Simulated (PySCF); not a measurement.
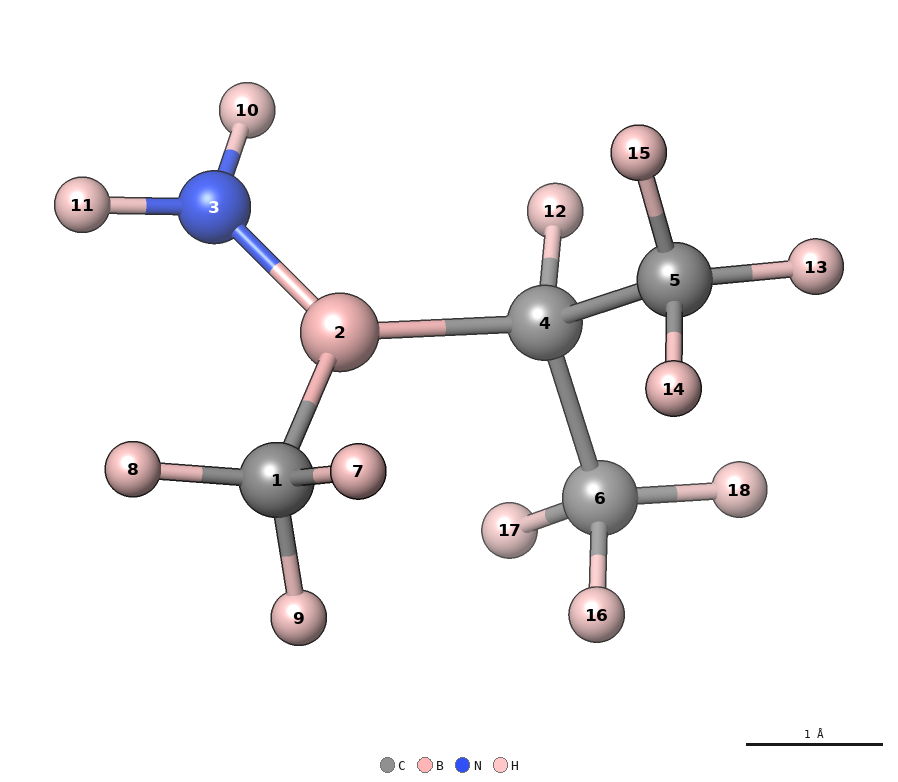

Orthographic view. Depth is shown by fading: the farther an atom, the more it takes the colour of the background. The computed structure is the end point of a PBE0-D3(BJ)/def2-SVP optimisation. No frequency run is at hand to confirm it as a minimum.

Write a MOL file (V2000) with the atoms in numerical order, bonds sorted by atom number with the orders drawn, and coordinates in the frame of the picture: x right, y up, z towards the viewer, origin at the mean position.

```
C4H12BN
                    3D

 18 17  0  0  0  0  0  0  0  0999 V2000
   -1.3600   -0.8200    1.0800 C   0  0  0  0  0  0  0  0  0  0  0  0
   -0.8900    0.2700    0.0300 B   0  0  0  0  0  0  0  0  0  0  0  0
   -1.8200    1.2000   -0.4600 N   0  0  0  0  0  0  0  0  0  0  0  0
    0.6200    0.3400   -0.4800 C   0  0  0  0  0  0  0  0  0  0  0  0
    1.5800    0.6600    0.6700 C   0  0  0  0  0  0  0  0  0  0  0  0
    1.0300   -0.9500   -1.1900 C   0  0  0  0  0  0  0  0  0  0  0  0
   -0.7600   -0.7500    2.0000 H   0  0  0  0  0  0  0  0  0  0  0  0
   -2.4200   -0.7400    1.3700 H   0  0  0  0  0  0  0  0  0  0  0  0
   -1.2000   -1.8300    0.6900 H   0  0  0  0  0  0  0  0  0  0  0  0
   -1.5800    1.9100   -1.1400 H   0  0  0  0  0  0  0  0  0  0  0  0
   -2.7900    1.2100   -0.1800 H   0  0  0  0  0  0  0  0  0  0  0  0
    0.6900    1.1700   -1.2100 H   0  0  0  0  0  0  0  0  0  0  0  0
    2.6200    0.7600    0.3200 H   0  0  0  0  0  0  0  0  0  0  0  0
    1.5700   -0.1400    1.4300 H   0  0  0  0  0  0  0  0  0  0  0  0
    1.3100    1.6000    1.1800 H   0  0  0  0  0  0  0  0  0  0  0  0
    1.0000   -1.8100   -0.5000 H   0  0  0  0  0  0  0  0  0  0  0  0
    0.3600   -1.1900   -2.0300 H   0  0  0  0  0  0  0  0  0  0  0  0
    2.0500   -0.8900   -1.5900 H   0  0  0  0  0  0  0  0  0  0  0  0
  1  2  1  0
  1  7  1  0
  1  8  1  0
  1  9  1  0
  2  3  1  0
  2  4  1  0
  3 10  1  0
  3 11  1  0
  4  5  1  0
  4  6  1  0
  4 12  1  0
  5 13  1  0
  5 14  1  0
  5 15  1  0
  6 16  1  0
  6 17  1  0
  6 18  1  0
M  END
```

The PBE0-D3(BJ)/def2-SVP geometry optimisation behind this (18 atoms in its input) took 30 s on one thread (processor not recorded).
